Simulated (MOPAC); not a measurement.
# C2H4FI (1-fluoro-2-iodoethane): PM6-D3

Aim: the vertical ionisation energy of C2H4FI (1-fluoro-2-iodoethane) at PM6-D3, from 2 runs. 

Program for the calculation: MOPAC 23.2.5.

9 further runs of the same task are left out: 9 set aside as unsound or not needed.

## 1. The system as given

The species is C2H4FI (8 atoms), meant as a singlet with charge 0. SMILES: `FCCI`. The shape was relaxed beforehand at PM6-D3. This is one conformer, not always the lowest.

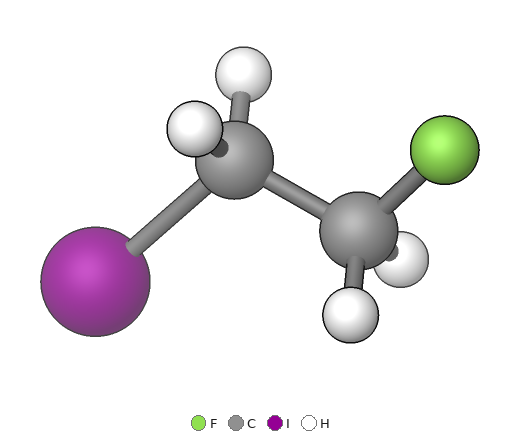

Viewed from a chosen angle; fluorine green, carbon grey, iodine purple, hydrogen white.

## 2. The harmonic vibrations at PM6-D3

Input file calc.mop:

```
singlet thermo(200,600,200) force pm6-d3 threads=1 aux(precision=6)
C2H4FI frequencies

F -0.742804 1 1.221762 1 -1.206928 1
C 0.013655 1 0.140881 1 -0.813274 1
C -0.093043 1 0.020351 1 0.693178 1
I 1.075723 1 -1.654685 1 1.373992 1
H -0.394584 1 -0.743071 1 -1.344731 1
H 1.050242 1 0.337050 1 -1.156166 1
H 0.283425 1 0.915968 1 1.216418 1
H -1.130233 1 -0.145448 1 1.031235 1
```

On the command line:

```bash
mopac calc.mop
```

calc.out:

```text
MOPAC v23.2.5
PM6-D3 CALCULATION RESULTS

 *  PM6-D3     - CORRECT DISPERSION USING D3 METHOD
 *  SINGLET    - SPIN STATE DEFINED AS A SINGLET
 *  FORCE      - FORCE CALCULATION SPECIFIED
 *  THREADS=1  - MULTI-THREADING NOT USED
 *  AUX        - OUTPUT AUXILIARY INFORMATION
 *  THERMO     - THERMODYNAMIC QUANTITIES TO BE CALCULATED
singlet thermo(200,600,200) force pm6-d3 threads=1 aux(precision=6)
 C2H4FI frequencies

   ATOM   CHEMICAL          X               Y               Z
  NUMBER   SYMBOL      (ANGSTROMS)     (ANGSTROMS)     (ANGSTROMS)

     1       F         -0.74280400  *   1.22176200  *  -1.20692800  *
     2       C          0.01365500  *   0.14088100  *  -0.81327400  *
     3       C         -0.09304300  *   0.02035100  *   0.69317800  *
[... 4 lines of this table left out ...]
     8       H         -1.13023300  *  -0.14544800  *   1.03123500  *

          CARTESIAN COORDINATES

    NO.       ATOM           X           Y           Z

     1         F         -0.7428      1.2218     -1.2069
     2         C          0.0137      0.1409     -0.8133
     3         C         -0.0930      0.0204      0.6932
[... 4 lines of this table left out ...]
     8         H         -1.1302     -0.1454      1.0312

           Empirical Formula: C2 H4 F I  =     8 atoms

      MOLECULAR POINT GROUP   :   Cs

 SINGLET STATE CALCULATION

      RHF CALCULATION, NO. OF DOUBLY OCCUPIED LEVELS = 13

          HEAT OF FORMATION =     -44.919032 KCALS/MOLE

          CARTESIAN COORDINATE DERIVATIVES

   NUMBER  ATOM         X            Y            Z

     1       F     -0.009382     0.003138    -0.017061
     2       C      0.020357    -0.007850     0.029912
     3       C      0.003550    -0.010775     0.017013
[... 4 lines of this table left out ...]
     8       H     -0.004743    -0.007972     0.005821

 DIPOLE           X         Y         Z       TOTAL
 POINT-CHG.     0.176    -0.105     0.003     0.205
 HYBRID         0.313     0.151    -0.001     0.348
 SUM            0.489     0.046     0.002     0.491

          GRADIENT NORM =   0.05858

          MOLECULAR WEIGHT =  173.96

          ROTATIONAL CONSTANTS IN CM(-1)

          A =    0.93823667   B =    0.04207803   C =    0.04090714

           PRINCIPAL MOMENTS OF INERTIA IN UNITS OF 10**(-40)*GRAM-CM**2

          A =       29.8355   B =      665.2581   C =      684.2999

          ORIENTATION OF MOLECULE IN FORCE CALCULATION

    NO.       ATOM         X         Y         Z

     1          F      -3.1741   -1.2176    0.0033
     2          C      -1.7973   -1.2176    0.0033
     3          C      -1.3305    0.2238    0.0033
[... 4 lines of this table left out ...]
     8          H      -1.6736    0.7789    0.8931

    FIRST DERIVATIVES WILL BE USED IN THE CALCULATION OF SECOND DERIVATIVES

          ESTIMATED TIME TO COMPLETE CALCULATION =        0.00 SECONDS

    FOR POINT-GROUP Cs   THERE ARE   2 UNIQUE SYMMETRY FUNCTIONS.

 STEP:   1 TIME =     0.00 SECS, INTEGRAL =      0.00 TIME LEFT: 172800.00
 STEP:   2 TIME =     0.01 SECS, INTEGRAL =      0.01 TIME LEFT: 172799.99
 STEP:   3 TIME =     0.00 SECS, INTEGRAL =      0.01 TIME LEFT: 172799.99
 STEP:   4 TIME =     0.00 SECS, INTEGRAL =      0.01 TIME LEFT: 172799.99
 STEP:   5 TIME =     0.01 SECS, INTEGRAL =      0.02 TIME LEFT: 172799.98
 STEP:   6 TIME =     0.00 SECS, INTEGRAL =      0.02 TIME LEFT: 172799.98
 STEP:   7 TIME =     0.01 SECS, INTEGRAL =      0.02 TIME LEFT: 172799.98
 STEP:   8 TIME =     0.01 SECS, INTEGRAL =      0.03 TIME LEFT: 172799.97
 STEP:   9 TIME =     0.00 SECS, INTEGRAL =      0.03 TIME LEFT: 172799.97
 STEP:  10 TIME =     0.01 SECS, INTEGRAL =      0.04 TIME LEFT: 172799.96
 STEP:  11 TIME =     0.00 SECS, INTEGRAL =      0.04 TIME LEFT: 172799.96
 STEP:  12 TIME =     0.01 SECS, INTEGRAL =      0.05 TIME LEFT: 172799.95
 STEP:  13 TIME =     0.01 SECS, INTEGRAL =      0.05 TIME LEFT: 172799.95
 STEP:  14 TIME =     0.00 SECS, INTEGRAL =      0.05 TIME LEFT: 172799.95
 STEP:  15 TIME =     0.01 SECS, INTEGRAL =      0.06 TIME LEFT: 172799.94
 STEP:  16                       INTEGRAL =      0.06 TIME LEFT: 172799.94
 STEP:  17                       INTEGRAL =      0.06 TIME LEFT: 172799.94
 STEP:  18                       INTEGRAL =      0.06 TIME LEFT: 172799.94
 STEP:  19 TIME =     0.00 SECS, INTEGRAL =      0.06 TIME LEFT: 172799.94
 STEP:  20 TIME =     0.01 SECS, INTEGRAL =      0.07 TIME LEFT: 172799.93
 STEP:  21 TIME =     0.00 SECS, INTEGRAL =      0.07 TIME LEFT: 172799.93
 STEP:  22                       INTEGRAL =      0.07 TIME LEFT: 172799.93
 STEP:  23                       INTEGRAL =      0.07 TIME LEFT: 172799.93
 STEP:  24                       INTEGRAL =      0.07 TIME LEFT: 172799.93

(To convert to Hartree/Bohr^2, multiply by (10^(-21) x N x a0^2)/(4.184 x 627.51) =  0.0642)

           FORCE MATRIX IN MILLIDYNES/ANGSTROM

                  F  1       C  2       C  3       I  4       H  5       H  6
 ------------------------------------------------------------------------------
     F    1   6.786271
     C    2   5.258901  12.258393
     C    3   0.810918   3.686727   9.975000
     I    4   0.056977   0.348163   1.484263   2.499220
     H    5   0.729075   3.314622   0.607359   0.038944   4.131906
     H    6   0.728401   3.313681   0.607089   0.039249   0.409134   4.131906
     H    7   0.024563   0.612999   3.475045   0.383503   0.049168   0.020044
     H    8   0.024584   0.612882   3.475180   0.383458   0.020187   0.049048

                  H  7       H  8
 ------------------------------
     H    7   4.136808
     H    8   0.424236   4.136808

          HEAT OF FORMATION =     -44.919032 KCALS/MOLE

[... 34 lines left out ...]
           MASS-WEIGHTED COORDINATE ANALYSIS (NORMAL COORDINATES)
[... 35 lines left out ...]
 TRANSITION DIPOLE   0.3424         F 1 -- C 2         +17.0% (594.6%)      0.0%
[... 7 lines left out ...]
 TRANSITION DIPOLE   0.2345         C 2 -- I 4         +13.7% (278.6%)     93.6%
[... 9 lines left out ...]
 TRANSITION DIPOLE   0.4420         C 2 -- I 4         +15.7% (143.3%)     38.2%
[... 7 lines left out ...]
 TRANSITION DIPOLE   1.1421         C 3 -- I 4         +24.1% (105.0%)     99.0%
[... 7 lines left out ...]
 TRANSITION DIPOLE   0.4563         C 3 -- H 8         +34.0% ( 93.7%)      8.4%
[... 7 lines left out ...]
 TRANSITION DIPOLE   0.1239         C 2 -- H 6         +22.1% ( 65.1%)     11.9%
[... 7 lines left out ...]
 TRANSITION DIPOLE   0.2081         C 2 -- H 6         +18.9% ( 56.9%)     17.6%
[... 5 lines left out ...]
 VIBRATION          8    4A'         ATOM PAIR     ENERGY CONTRIBUTION    RADIAL
 FREQUENCY          1118.90         F 1 -- C 2         +19.8% ( 61.3%)     92.5%
 TRANSITION DIPOLE   0.3666         C 3 -- H 8         +18.0% ( 58.5%)      0.1%
 TRAVEL (Ang.)       0.1979         C 3 -- H 7         +18.0% ( 58.5%)      0.1%
 REDUCED MASS        1.5386         C 2 -- C 3         +15.6% ( 54.4%)     88.6%
 EFFECTIVE MASS      8.1371
 FORCE CONSTANT      1.1349

 VIBRATION          9    5A"         ATOM PAIR     ENERGY CONTRIBUTION    RADIAL
 FREQUENCY          1151.45         C 2 -- H 5         +37.3% ( 63.9%)      1.1%
 TRANSITION DIPOLE   0.0602         C 2 -- H 6         +37.3% ( 63.9%)      1.1%
 TRAVEL (Ang.)       0.3981         C 3 -- H 7          +8.3% ( 30.2%)     16.0%
 REDUCED MASS        0.3696         C 3 -- H 8          +8.3% ( 30.2%)     16.0%
 EFFECTIVE MASS      1.6967
 FORCE CONSTANT      0.2887

 VIBRATION         10    5A'         ATOM PAIR     ENERGY CONTRIBUTION    RADIAL
 FREQUENCY          1158.56         C 2 -- C 3         +27.4% ( 80.7%)     87.7%
 TRANSITION DIPOLE   0.3006         C 3 -- H 8         +11.5% ( 52.2%)     22.7%
 TRAVEL (Ang.)       0.1601         C 3 -- H 7         +11.5% ( 52.2%)     22.8%
 REDUCED MASS        2.2712         F 1 -- C 2         +11.3% ( 51.9%)      2.8%
 EFFECTIVE MASS      8.0857         C 2 -- I 4         +11.0% ( 51.1%)     20.0%
 FORCE CONSTANT      1.7962

 VIBRATION         11    6A'         ATOM PAIR     ENERGY CONTRIBUTION    RADIAL
 FREQUENCY          1187.83         F 1 -- C 2         +27.9% ( 69.1%)     99.0%
 TRANSITION DIPOLE   0.6115         C 2 -- C 3         +16.6% ( 53.3%)     47.4%
 TRAVEL (Ang.)       0.1735         C 2 -- H 6         +14.6% ( 50.0%)      8.6%
 REDUCED MASS        1.8864         C 2 -- H 5         +14.6% ( 50.0%)      8.6%
 EFFECTIVE MASS      8.4035         C 2 -- I 4         +11.4% ( 44.1%)     94.2%
 FORCE CONSTANT      1.5682

 VIBRATION         12    7A'         ATOM PAIR     ENERGY CONTRIBUTION    RADIAL
 FREQUENCY          1265.22         C 3 -- H 8         +38.4% ( 61.8%)      2.0%
 TRANSITION DIPOLE   0.5821         C 3 -- H 7         +38.4% ( 61.8%)      1.9%
 TRAVEL (Ang.)       0.3238         C 2 -- C 3          +7.8% ( 27.9%)     93.1%
 REDUCED MASS        0.5083         C 3 -- I 4          +7.8% ( 27.9%)      2.0%
 EFFECTIVE MASS      2.1252
 FORCE CONSTANT      0.4794

 VIBRATION         13    8A'         ATOM PAIR     ENERGY CONTRIBUTION    RADIAL
 FREQUENCY          1275.68         C 2 -- H 5         +38.5% ( 62.2%)      2.5%
 TRANSITION DIPOLE   0.3278         C 2 -- H 6         +38.5% ( 62.2%)      2.5%
 TRAVEL (Ang.)       0.3176         F 1 -- C 2          +7.8% ( 27.9%)     40.4%
 REDUCED MASS        0.5241         C 2 -- I 4          +6.9% ( 26.3%)      0.4%
 EFFECTIVE MASS      2.0506
 FORCE CONSTANT      0.5026

 VIBRATION         14    9A'         ATOM PAIR     ENERGY CONTRIBUTION    RADIAL
 FREQUENCY          1302.80         C 2 -- H 5         +28.8% ( 72.0%)      0.0%
 TRANSITION DIPOLE   0.3126         C 2 -- H 6         +28.8% ( 72.0%)      0.0%
 TRAVEL (Ang.)       0.1935         C 2 -- C 3         +13.6% ( 49.4%)     54.0%
 REDUCED MASS        1.3823         F 1 -- C 2         +13.0% ( 48.4%)     79.2%
 EFFECTIVE MASS      4.6023         C 2 -- I 4         +10.8% ( 44.2%)     99.5%
 FORCE CONSTANT      1.3823

 VIBRATION         15    6A"         ATOM PAIR     ENERGY CONTRIBUTION    RADIAL
 FREQUENCY          2636.42         C 2 -- H 6         +36.0% ( 62.5%)     98.0%
 TRANSITION DIPOLE   0.0496         C 2 -- H 5         +36.0% ( 62.5%)     98.1%
 TRAVEL (Ang.)       0.2878         C 3 -- H 7         +12.7% ( 37.2%)     97.7%
 REDUCED MASS        0.3088         C 3 -- H 8         +12.7% ( 37.2%)     97.7%
 EFFECTIVE MASS      1.4544
 FORCE CONSTANT      1.2644

 VIBRATION         16    7A"         ATOM PAIR     ENERGY CONTRIBUTION    RADIAL
 FREQUENCY          2664.67         C 3 -- H 8         +36.4% ( 62.2%)     97.5%
 TRANSITION DIPOLE   1.1243         C 3 -- H 7         +36.4% ( 62.2%)     97.5%
 TRAVEL (Ang.)       0.2833         C 2 -- H 6         +12.5% ( 36.5%)     97.8%
 REDUCED MASS        0.3152         C 2 -- H 5         +12.5% ( 36.5%)     97.9%
 EFFECTIVE MASS      1.4976
 FORCE CONSTANT      1.3188

 VIBRATION         17   10A'         ATOM PAIR     ENERGY CONTRIBUTION    RADIAL
 FREQUENCY          2701.73         C 2 -- H 5         +47.0% ( 67.8%)     96.6%
 TRANSITION DIPOLE   0.2381         C 2 -- H 6         +47.0% ( 67.8%)     96.7%
 TRAVEL (Ang.)       0.2376         C 3 -- H 7          +2.2% ( 14.7%)     98.0%
 REDUCED MASS        0.4422         C 3 -- H 8          +2.2% ( 14.7%)     98.0%
 EFFECTIVE MASS      1.2181
 FORCE CONSTANT      1.9019

 VIBRATION         18   11A'         ATOM PAIR     ENERGY CONTRIBUTION    RADIAL
 FREQUENCY          2730.84         C 3 -- H 8         +47.3% ( 67.7%)     96.5%
 TRANSITION DIPOLE   0.7982         C 3 -- H 7         +47.3% ( 67.7%)     96.5%
 TRAVEL (Ang.)       0.2363         C 2 -- H 5          +2.2% ( 14.5%)     91.7%
 REDUCED MASS        0.4423         C 2 -- H 6          +2.2% ( 14.5%)     91.8%
 EFFECTIVE MASS      1.2540
 FORCE CONSTANT      1.9434

      SYMMETRY NUMBER FOR POINT-GROUP Cs  =  1

          SYSTEM IS A GROUND STATE

 C2H4FI frequencies

          MOLECULE IS NOT LINEAR

          THERE ARE 18 GENUINE VIBRATIONS IN THIS SYSTEM
          THIS THERMODYNAMICS CALCULATION IS LIMITED TO
          MOLECULES WHICH HAVE NO INTERNAL ROTATIONS

                    CALCULATED THERMODYNAMIC PROPERTIES
                                          *
   TEMP. (K)   PARTITION FUNCTION   H.O.F.    ENTHALPY  HEAT CAPACITY ENTROPY
                                   KCAL/MOL   CAL/MOLE    CAL/K/MOL  CAL/K/MOL

 298.00  VIB.     0.7177D+01                  1382.4586     9.4757     8.5557
         ROT.     0.1315D+06                   888.2803     2.9808    26.4031
         INT.     0.9436D+06                  2270.7389    12.4565    34.9587
[... 19 lines of this table left out ...]
         TOT.                      -38.059   10611.6820    27.2849    91.8165

   *: NOTE: HEATS OF FORMATION ARE RELATIVE TO THE
            ELEMENTS IN THEIR STANDARD STATE AT 298K
              (=  Standard Enthalpy of Formation).

            Hvib:  Zero-point energy is not included.
                   frequencies of less than zero cm-1 are not included.
            Hrot = (3/2)RT
            Htra = (3/2)RT + pV = (5/2)RT

            Heat capacity is Cp, not Cv

           FORCE CONSTANT IN CARTESIAN COORDINATES (Millidynes/A)

    ATOM   CHEMICAL       X               Y               Z
   NUMBER   SYMBOL  FORCE CONSTANT  FORCE CONSTANT  FORCE CONSTANT

      1       F        6.725298        0.692551        0.584782
      2       C        7.536792        7.236946        6.414223
      3       C        4.228240        6.886545        5.833934
[... 4 lines of this table left out ...]
      8       H        0.870553        1.595676        2.781405

 *                    *
 * JOB ENDED NORMALLY *
 *                    *

 TOTAL JOB TIME:             0.09 SECONDS

 == MOPAC DONE ==
```

Wall time 0.12 s (1 thread of Arm Neoverse V1, shared host).

(Continued in part 2 of 2.)
